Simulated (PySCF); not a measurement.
**C3H11NO2Si3: density, localisation and related maps**

```xyz
20

C    -3.1890    1.6667   -0.6838
C    -2.0810    1.0086   -0.9893
Si   -1.2149   -0.2092    0.1604
O    -2.3095   -0.4632    1.3529
C    -1.0835   -1.8324   -0.8761
O    -0.1486   -2.0877   -1.6006
Si    0.8839    0.3573    0.9250
N     1.9949   -0.2652   -0.2382
Si    3.7198   -0.1097   -0.2798
H    -3.6537    2.3700   -1.3581
H    -3.6777    1.5181    0.2641
H    -1.6163    1.1881   -1.9517
H    -2.1500   -1.0305    2.1016
H    -1.8996   -2.5860   -0.7817
H     1.1164    1.8032    1.0550
H     1.1713   -0.2047    2.2656
H     1.6118   -0.9285   -0.8962
H     4.3409   -0.8599    0.8179
H     4.0310    1.3115   -0.1261
H     4.1486   -0.6358   -1.5736
```

Geometry: GFN2-xTB.

The calculation used PBE0/pcSseg-1, SCF density, gas phase, non-relativistic (PySCF 2.14.0).

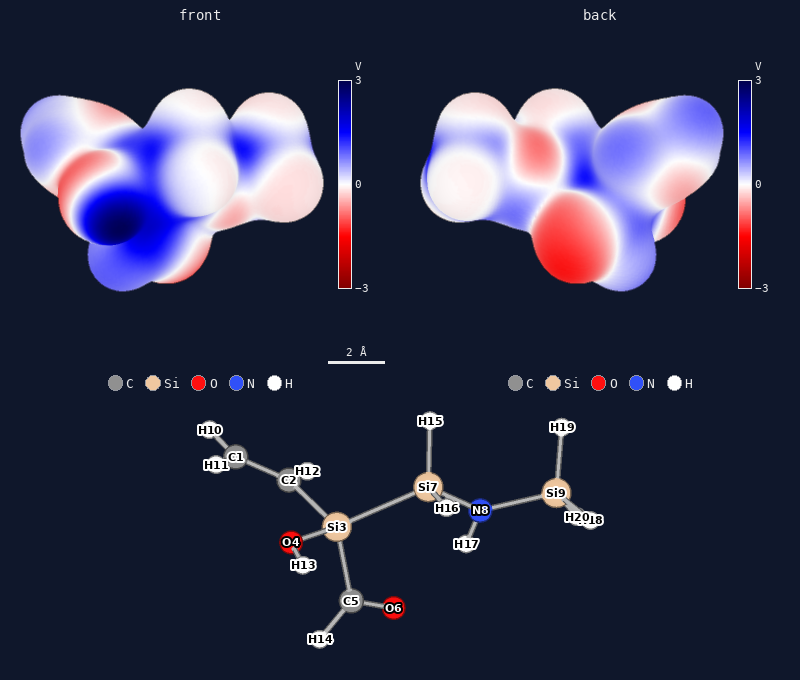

Figure 1. The electrostatic potential painted on the density surface at 0.002 e/bohr³, seen from the front and from behind; red is negative and blue positive. The bare structure is drawn below in the same view.

Question: Which sites attract a positive test charge, and which a negative one?

Answer: A positive charge is drawn to the negative regions and a negative charge to the positive ones. The most negative region (about −1.3 V) lies over O6, the most positive (about +2.7 V) over H13. O6 is a likely acceptor of a hydrogen bond.

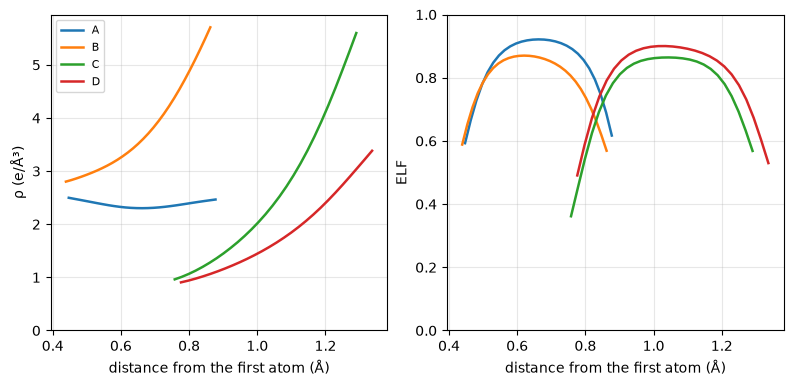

Figure 2. Total electron density and ELF along straight lines between neighbouring atoms. The curves leave out the atomic cores.

Question: Which curve belongs to which contact (C–C, C–O, Si–N and Si–O)? The first atom named is at distance zero.

Answer: Curve A: C–C (1.32 Å): ρ is about 2.3 e/Å³ halfway; the ELF peaks at about 0.90 between the atoms (a multiple bond). Curve B: C–O (1.21 Å): the density is about 3.3 e/Å³ at the midpoint; the ELF peaks at about 0.85 between the atoms (a short, multiple covalent bond). Curve C: Si–O (1.64 Å): the density is about 1.1 e/Å³ at the midpoint; the ELF peaks at about 0.85 between the atoms (a polar covalent bond). Curve D: Si–N (1.72 Å): the density is about 1.1 e/Å³ at the midpoint; the ELF peaks at about 0.90 between the atoms: a polar covalent bond.

Cost: the PBE0/pcSseg-1 NMR shielding run behind this (20 atoms in its input) took 2 min (wall time) on one thread of Arm Neoverse N1, with a peak memory of 1.1 GiB. The host was shared, so the time is rough.
